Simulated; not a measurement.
CH3FSi (SMILES C=[SiH]F)

Input

```
crystal:
  periodic: [false, false, false]
  atoms:
    - symbol: C
      position_ang: [0.942650, -0.738555, 0.585215]
    - symbol: F
      position_ang: [-1.704048, 0.207740, -0.200766]
    - symbol: Si
      position_ang: [-0.367105, 0.332282, 0.686091]
    - symbol: H
      position_ang: [-0.474199, 1.503248, 1.575021]
    - symbol: H
      position_ang: [1.809706, -0.581802, 1.221509]
    - symbol: H
      position_ang: [0.984596, -1.592033, -0.083291]
basis:
  gaussian: {orbitals: def2-TZVPD}
hamiltonian: {xc: {name: PBE0}}
output: {forces: true, orbitals: {seedname: orbitals}}
```

Run with:

```sh
dft run input.yaml --threads 1 --pin off --max-ram 2610MiB --events-out events.jsonl --progress --plain --runs-dir runs
```

Geometry: B3LYP/6-31G*.

All numbers below come from isolated molecule in a Gaussian basis; Kohn-Sham density functional theory, functional PBE0.

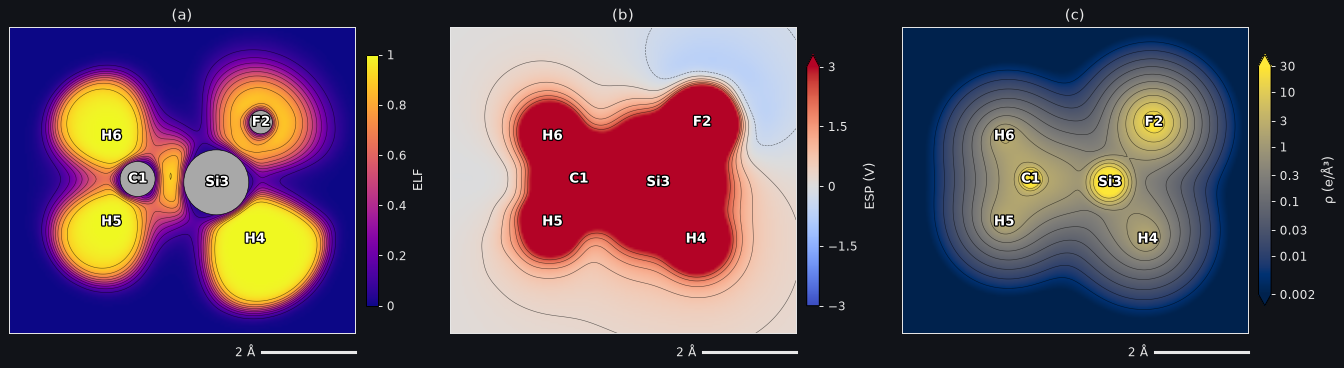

Figure 1. (a) electron localisation function; (b) molecular electrostatic potential; (c) total electron density on the molecular plane. Grey discs cover the atomic cores in the ELF map.

What do the fields say about this system?

Atoms in the plane: C, F, Si and H.
Si–F (1.61 Å): ρ at the midpoint is about 1.1 e/Å³; the ELF peaks at about 0.85 in the valence shell of F, 0.6 Å from its nucleus, and is about 0.55 at the midpoint.
C–Si (1.69 Å): the density is about 1.2 e/Å³ at the midpoint; the ELF peaks at about 0.90 between the atoms, as expected for localised, covalent bonding.
C–H (1.08 Å): the density is about 2 e/Å³ at the midpoint; the ELF climbs to about 1 towards the hydrogen, as it does in any bond to H (a covalent bond by its length).
Si–H (1.47 Å): ρ at the midpoint is about 0.84 e/Å³; the ELF climbs to about 1 towards the hydrogen.
The ELF also peaks beside F2, away from the bonds: lone-pair regions.
In this plane, outside the dense part of the molecule, the potential is most negative (−0.7 V) near F2.

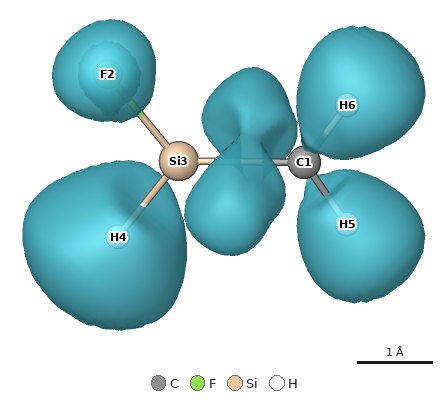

Figure 2. Isosurface of the electron localisation function at 0.8 (cyan), seen at a tilt. Only the valence region is drawn (cores and ρ < 0.01 e/Å³ removed).

Describe the localisation domains.

The surface consists of one region between bonded C–Si atoms (shared pairs), three regions around hydrogen nuclei and one region wrapped around F (its lone pairs, merged into a ring or cap).

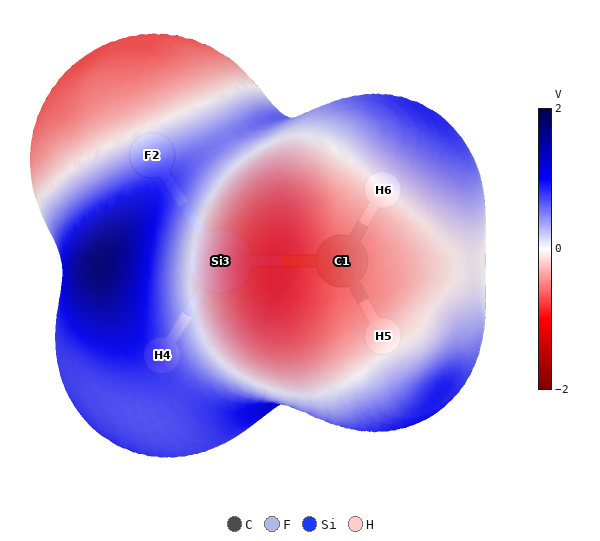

Figure 3. The molecular electrostatic potential painted on the density surface at 0.002 e/bohr³, seen at a tilt; red is negative and blue positive.

Describe the electrostatic potential map.

The most negative region (about −0.9 V, or −21 kcal/mol for a unit charge) lies over the π face of C1, the most positive (about +1.8 V, or +42 kcal/mol for a unit charge) over Si3.

What dipole moment does the calculation give?

Its dipole moment is 1.10 D.

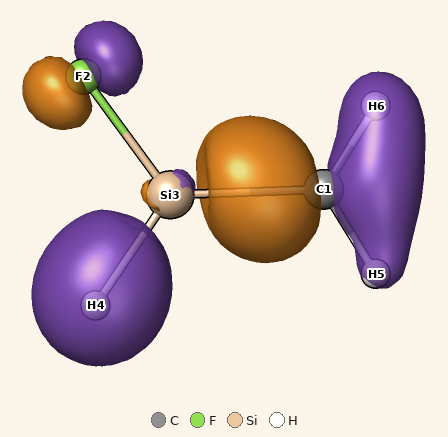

Figure 4. The HOMO−1 at ±0.2 Å⁻³ᐟ² (orange and purple are the two phases), seen across its widest extent.

What is the character of this orbital?

Its weight (Hirshfeld) is mainly on C1 (about 30 %), Si3 (about 30 %), H4 (about 20 %), F2 (about 10 %) and H6 (about 5 %); it is symmetric in the molecular plane (an in-plane orbital: σ, lone-pair or in-plane π type). Its energy is −10.25 eV.

Time and hardware: the run behind this (6 atoms in its input) took 9.9 s of wall time on one thread of AMD EPYC (Zen 3). The host was shared, so the time is rough. The program was a development build.
